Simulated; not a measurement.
# WS2/WS2 (multilayer of trigonal-prismatic sheets): the gap up the ladder of methods, part 2 of 2

What gap does each level of theory give for WS2/WS2 (multilayer of trigonal-prismatic sheets), and in what time?

Density functionals, hybrids and G0W0, plane waves, PAW. Known limits of the many-body steps: finite bands, screening cutoff and k mesh; no spin-orbit coupling in G0W0; screening cutoff under 40 eV in some runs.

So far. Step 3 (PBE+SOC on the 9×9×1 mesh): Over mesh and listed points the gap is 1.290 eV, from k = Γ to k = (0.167, 0.167, 0.000). The least direct gap found is 1.669 eV, at k = (0.333, 0.333, 0.000). On the 9×9×1 mesh alone the same run gives 1.385 eV, so that mesh misses an edge of PBE+SOC: 1.385 − 1.290 = +0.095 eV. PBE+SOC against PBE: 1.290 − 1.353 = −0.063 eV, with the same mesh, set of files (read in its fully relativistic form for the spin-orbit run) and cutoff, and both edges at the same k points.

**5. G0W0@PBE, 9×9×1 mesh, 478 empty bands, screening to 70 eV**

G0W0 replaces the xc potential by a self-energy built once from the orbitals of the start. Levels are corrected in the window of bands that the input names, at points of the mesh.

This step: G0W0 on PBE, plane waves, PAW.

Input file input.yaml:

```yaml
crystal:
  lattice:
    - [3.1568945706, 0.0, 0.0]
    - [-1.5784472853, 2.7339508952, 0.0]
    - [0.0, 0.0, 41.7]
  atoms:
    - { symbol: W, position: [0.3333333333, 0.6666666667, 0.4270641574] }
    - { symbol: S, position: [0.6666666667, 0.3333333333, 0.4648241863] }
    - { symbol: S, position: [0.6666666667, 0.3333333333, 0.3892596599] }
    - { symbol: W, position: [0.6666666667, 0.3333333333, 0.5729358426] }
    - { symbol: S, position: [0.3333333333, 0.6666666667, 0.6107403401] }
    - { symbol: S, position: [0.3333333333, 0.6666666667, 0.5351758137] }
  periodic: [true, true, false]
kpoints:
  mp_grid: { grid: [9, 9, 1] }
hamiltonian:
  xc: pbe
scf:
  occupations: { method: fixed }
  convergence: { dr2_threshold: 1.0e-10 }
gw:
  n_empty_bands: 478
  ecut_chi: 70.0
  qp_bands: [v2, c2]
  qp_kpoints: band_edges
  screening: { model: contour_deformation }
```

Command:

```console
> dft run input.yaml --threads 3 --pin off --max-ram 92160MiB --backend cuda --events-out ev --progress --plain --runs-dir out --devices 1 --max-vram 13GiB
```

Numbers of over 12 decimals in the logs are rounded to 6 here.

What it wrote:

```text
GPUs: using 1 of 1 available (devices: 1).
[...]
GPU FFT provider: cuFFT
GPU libraries: cuBLAS 13.8.2, cuFFT 12.4.0, cuSOLVER 12.3.4
Crystal: 6 atoms, lattice volume = 359.904 Å³
Basis set: ecut = 420 eV, 6919 PW (Γ)
Bands: 32, of which v1, the nominal top of the filled ones, is band 26 counted from 1 (25 counted from 0)
Symmetry: 12 space group operations
[...]
k-points: 12 of 81
[...]
1    28     -2.9699   -13.4698    -3.7599   -17.8395  0.7441    -2.3513    -2.3602  root
[...]
11    25     -5.7601   -18.6546     0.5991   -17.9522  0.7509    -5.8635    -5.8633  root
    11    26     -5.6401   -18.9259     0.5540   -18.2969  0.7509    -5.7151    -5.7150  root
    11    27     -3.7611   -15.8558    -3.4822   -19.9273  0.7511    -3.1655    -3.1718  root
    11    28     -3.7611   -15.8558    -3.4822   -19.9273  0.7511    -3.1655    -3.1718  root
[key lines of the parts left out:]
SCF converged after 10 iterations
Free energy (F): -24382.787278 eV
Fermi energy:    -5.267313 eV
```

The job ended after 60 s (1 × NVIDIA H100 80GB HBM3 (shared by 6 runs) with 3 threads of AMD EPYC 7R13 (Zen 3), shared host; peak memory 2.4 GiB; 1.7 min of CPU time).

This step gave:

```
bands summed                                    : 504
plane waves in the screening matrix             : 477
G0W0 gap over the corrected points              : 2.041 eV
k of the valence top                            : 0, 0, 0
k of the conduction bottom                      : 0.1111, 0.2222, 0
starting gap on the mesh                        : 1.450 eV
Z at the valence top                            : 0.7503
Z at the conduction bottom                      : 0.7556
least direct G0W0 gap over the corrected points : 2.543 eV
```

Over 9 of 12 irreducible mesh points the G0W0 gap is 2.041 eV, from k = Γ to k = (0.111, 0.222, 0.000). The PBE gap of this run on the mesh is 1.450 eV. The two states that bound the G0W0 gap lie that far apart at the start, so the correction of the gap is 2.041 − 1.450 = +0.591 eV.

**6. All levels together**

Each gap is the least one over the points named; times are wall times on shared hosts, not benchmarks. A G0W0 time includes the run's own self-consistent start. Runs with listed points see these and the mesh alone, so an edge that moves elsewhere is missed. Rows marked * are further runs, not shown as steps, whose inputs differ from the G0W0 step on the same start in the columns given; solver thresholds can differ too.

```
    level   mesh       files, cutoff  bands summed, screening                           points  gap (eV)  valence top      conduction bottom  least direct gap (eV)   time
      PBE  9×9×1  soft_2 PAW, 420 eV                        -                    mesh and path     1.353            Γ  (0.167, 0.167, 0.000)                  1.879  9.2 s
  PBE+SOC  9×9×1  soft_2 PAW, 420 eV                        -           mesh and listed points     1.290            Γ  (0.167, 0.167, 0.000)                  1.669   16 s
    HSE06  9×9×1  soft_2 PAW, 420 eV                        -           mesh and listed points     1.921            Γ  (0.167, 0.167, 0.000)                  2.369   48 s
G0W0@PBE*  9×9×1  soft_2 PAW, 420 eV               217, 38 eV  9 of 12 irreducible mesh points     2.001            Γ  (0.111, 0.222, 0.000)                  2.569   53 s
 G0W0@PBE  9×9×1  soft_2 PAW, 420 eV               504, 70 eV  9 of 12 irreducible mesh points     2.041            Γ  (0.111, 0.222, 0.000)                  2.543   60 s
```

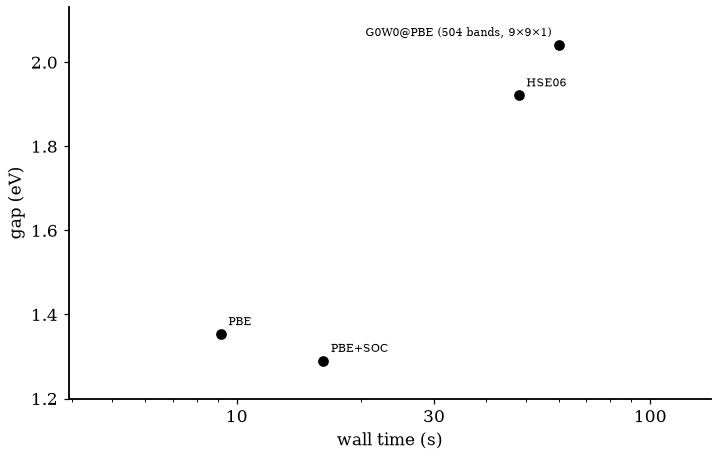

Gap against wall time for the runs shown as steps.

**7. Results**

```json
{"PBE, over mesh and path": "1.353 eV", "PBE+SOC, over mesh and listed points": "1.290 eV", "HSE06, over mesh and listed points": "1.921 eV", "G0W0@PBE (504 bands, 9×9×1), over 9 of 12 irreducible mesh points": "2.041 eV", "known limits": "finite bands, screening cutoff and k mesh; no spin-orbit coupling in G0W0; screening cutoff under 40 eV in some runs"}
```

What this shows: The rows run from 1.290 eV (PBE+SOC) to 2.041 eV (G0W0@PBE (504 bands, 9×9×1)). They differ in bands and screening cutoff of G0W0 and the points over which the gap was sought as well as in level, so only pairs that share these are like for like. PBE+SOC against PBE: 1.290 − 1.353 = −0.063 eV, with the same mesh, set of files (read in its fully relativistic form for the spin-orbit run) and cutoff, and both edges at the same k points. The spin-orbit run sees mesh and listed points alone, so its gap is an upper bound: the coupling can move an edge off these points, and the change over the zone, its sign included where it is small, is not known. HSE06 against PBE: 1.921 − 1.353 = +0.568 eV, with the same mesh, files and cutoff, and both edges at the same k points. G0W0@PBE (504 bands, 9×9×1) moves the gap of its own start on the mesh by 2.041 − 1.450 = +0.591 eV, between the same two levels. Over mesh and path, PBE puts the conduction bottom at k = (0.167, 0.167, 0.000), where no G0W0 correction was computed. The G0W0 gap over the whole zone is therefore not known from this run; at its settings it can only be equal to or under the 2.041 eV found, and no correction is carried over from another point. For the start itself the gap is 1.353 eV over mesh and path and 1.450 eV on the mesh of the G0W0 run. What spin-orbit coupling does to the G0W0 levels was not computed, so no sum with the G0W0 gap is formed. For G0W0@PBE: from 217 bands and 38 eV to 504 bands and 70 eV the gap moves by 2.041 − 2.001 = +0.040 eV; bands and screening cutoff rise together, so their parts are not told apart. Two runs can't test a law of convergence, so the limit is not known. The G0W0 runs are scalar-relativistic. No pair of G0W0 runs that differ in the mesh alone is shown (9×9×1 is a supercell whose nearest images lie 28 Å apart), so the error from the mesh is not known here. G0W0 is shown with one set of atomic data (soft_2 PAW), so the error from the files is not known here. A screening cutoff under 40 eV is crude: G0W0@PBE with 217 bands at 38 eV.

[Paths, hosts, dates, memory and timing lines, banners, echoed tables and standing remarks are left out of the program output.]

[Logs are printed without paths, hosts, clocks, repeated set-up lines and the standing remarks that a program may print on its own settings, such as how far it seeks lower states.]

[Runs of the session that timed out or met a known fault of the program may be left out.]

[Cells called generated may have been cut or substituted from an entry of the Crystallography Open Database or the Materials Project.]

[Hosts, paths, dates, database ids (printed as entryN), source tags and the programs' standing remarks are cut or masked in the printed files.]
